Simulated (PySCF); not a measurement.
# C2H6O3S: the cost of one run

Computed with PySCF 2.14.0, with density-fitted response routines of our own, on a single molecule in the gas phase. Atoms count from 0, in the outputs and in this text.

### Step 1. The starting structure

12 atoms, charge 0, multiplicity 1; geometry from: MMFF94s. The atoms were then displaced at random by about 0.03 Å, so the start is not that level's minimum.

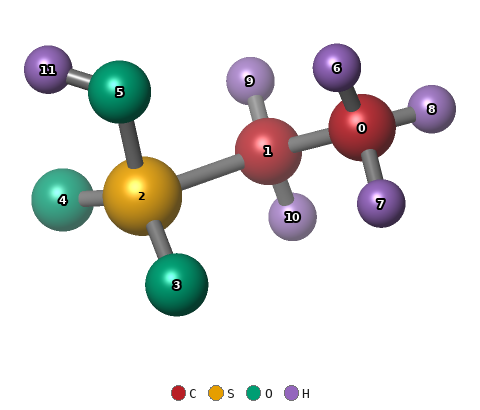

The starting geometry (carbon red, sulfur amber, oxygen teal, hydrogen purple), atoms numbered.

### Step 2. Relaxing the molecule at PBE0-D3(BJ)/def2-SVP

The job: settings as JSON, then the geometry in Å.

```
{"job": {"xc": "PBE0", "basis": "def2-SVP", "d3": "d3bj", "grid": 1, "shake": 0.03, "kind": "geom"}, "charge": 0, "multiplicity": 1}
C      1.499860     0.253480    -0.379280
C      0.469280    -0.488250     0.461760
S     -1.235130     0.178350     0.441680
O     -1.049550     1.607210     0.741030
O     -2.058500    -0.747810     1.135740
O     -1.524700     0.003150    -1.105720
H      1.145990     0.336910    -1.437090
H      1.547410     1.383900    -0.063510
H      2.437700    -0.085780    -0.292910
H      0.418890    -1.519390     0.155320
H      0.794670    -0.483670     1.536710
H     -2.330450    -0.520850    -1.142740
```

Launch:

```bash
$ OMP_NUM_THREADS=1 python probes_run.py task.json out
```

One launch serves the whole session: the jobs run in the order shown.

**Question.** How long does this first job take on 1 thread of Arm Neoverse N1, shared host, and how much memory does it need?

About 1.9 min, with a peak of 0.5 GiB.
